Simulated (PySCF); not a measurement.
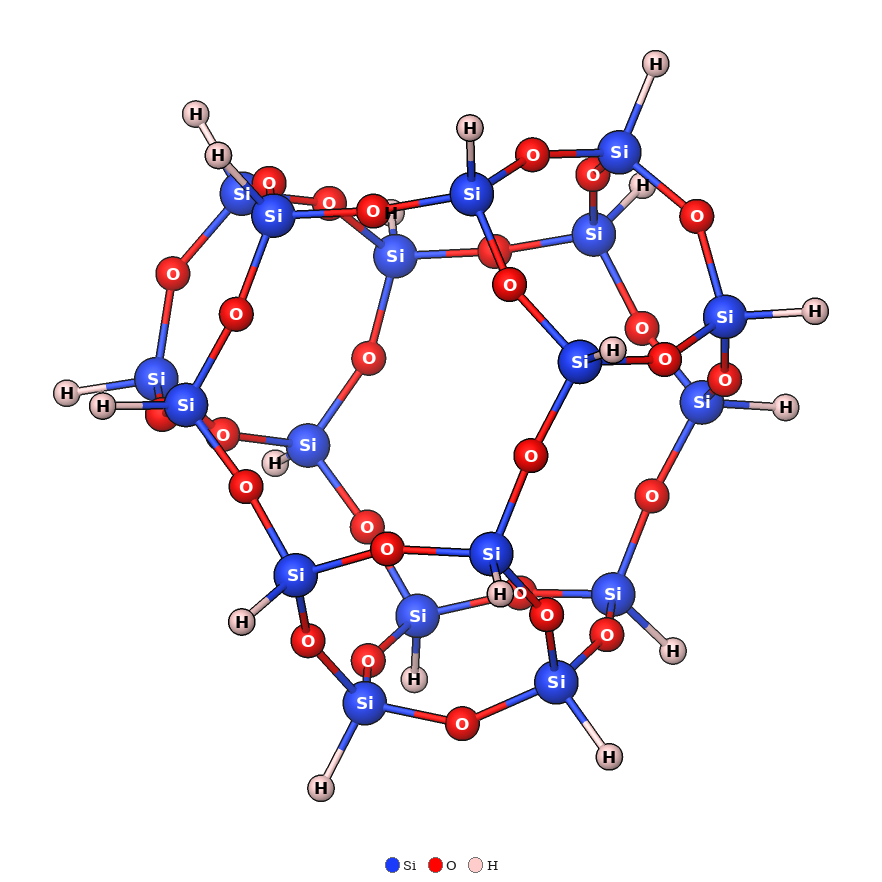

The geometry was computed by an optimisation with GFN2-xTB. No frequency run is at hand to confirm it as a minimum. Properties computed with KT3/pcSseg-1, gas phase (PySCF 2.14.0).

> Estimate the HOMO energy (Kohn–Sham orbital).

−7.77 eV.

> Give the dipole moment at this level.

0.00 D.

> Give the LUMO energy (Kohn–Sham orbital) at this level.

−0.53 eV.

The geometry is semi-empirical. Around Si such bond lengths and angles can be off by a tenth of an ångström or more and by several degrees, and values that hang on the shape move with them.

Cost: the KT3/pcSseg-1 NMR shielding run behind this (63 atoms in its input) took 63 s on 4 threads of Intel Xeon 6975P-C, with a peak memory of 2.2 GiB. The host was shared with other jobs, which can slow a run.
